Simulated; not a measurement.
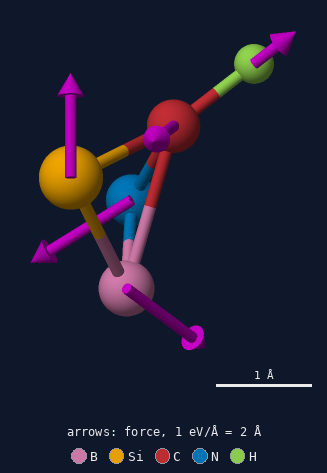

Starting geometry of CHBNSi (multiplicity 2) with the computed forces as purple arrows. The picture is a ball-and-stick view, seen from a free direction.

Theory: UKS PBE0-D4/def2-TZVP. (force threshold 0.005 eV/Å; at most 200 steps)

What follows when this structure is relaxed?

Answer. It isn't relaxed: the largest force vector, on the B atom, is 0.73 eV/Å. The final displacements follow the starting forces only in part (cosine between the two patterns 0.64). The atom that moves furthest after the best rigid fit is the N atom (0.083 Å). Largest moves by element: N 0.083 Å, B 0.068 Å, Si 0.060 Å, C 0.036 Å, H 0.017 Å. Among the contacts that change: C–Si 1.886 → 1.839 Å, B–Si 1.962 → 1.999 Å, B–C 1.779 → 1.802 Å, C–N 1.365 → 1.382 Å. Among the angles between lasting bonds that change: Si–B–N 99.3° → 92.5°, Si–C–N 103.4° → 99.4°, Si–C–H 137.1° → 140.1°. Over 7 geometry steps the energy falls by 0.059 eV. The largest force component goes from 0.65 to 0.0013 eV/Å.

Time and hardware: the PBE0-D4/def2-TZVP relaxation behind this (5 atoms in its input) took 37 s on 2 threads of Arm Neoverse V1. The command was `dft run in.yaml --threads 2 --pin off --events-out ev --progress --plain --max-ram 4352MiB`. The host was shared with other jobs. The program was a development build.
